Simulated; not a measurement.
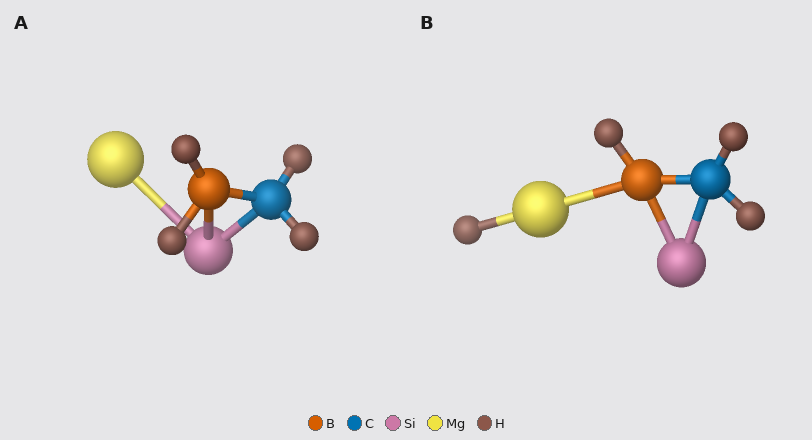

2 stationary structures of one formula. State: charge +1, singlet. Geometries: PBE0-D4/def2-TZVP. Electronic energies: ωB97M-V/def2-TZVPP, without zero-point energy. No frequency run is at hand to confirm each as a minimum. Each is one conformer, not always the lowest.

Which is lowest in energy, and by how much?

Answer. A is lowest (C1); B lies 0.949 eV above it (Cs).

Time and hardware: of two timed runs behind this (wB97M-V/def2-TZVPP), the shorter took 9.5 s of wall time and the longer 11 s, on 2 threads of Intel Xeon Platinum 8259CL. Shared hosts; development build.
